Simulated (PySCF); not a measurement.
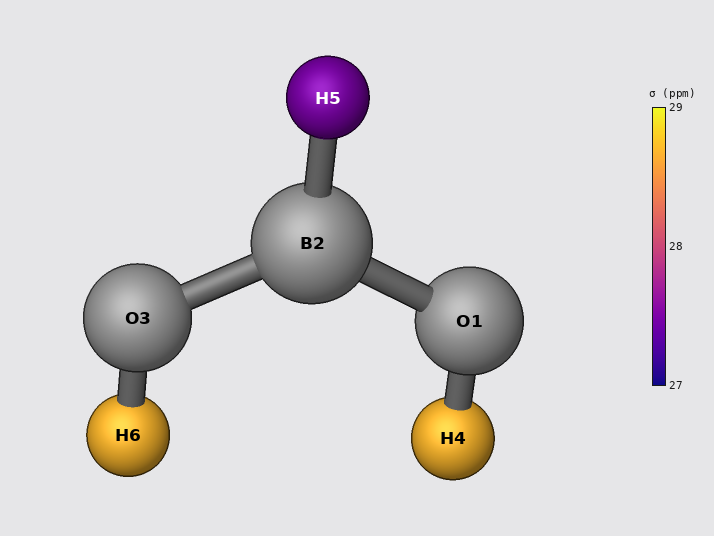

Atoms are coloured by their isotropic NMR shieldings (H only, the others grey). The computed structure is the end point of a PBE0-D3(BJ)/def2-TZVP optimisation. No frequency run is at hand to confirm it as a minimum. Properties computed with GIAO KT3/pcSseg-2 NMR shielding, non-relativistic, gas phase (PySCF 2.14.0).

Give the isotropic NMR shieldings of the H atoms atom by atom.

| atom | σ (ppm) |
| --- | --- |
| H4 | 28.69 |
| H5 | 27.49 |
| H6 | 28.69 |

Cost: the KT3/pcSseg-2 NMR shielding run behind this (6 atoms in its input) took 5.5 s (wall time) on one thread of AMD EPYC 9R14, with a peak memory of 0.55 GiB. The host was shared with other jobs, which can slow a run.
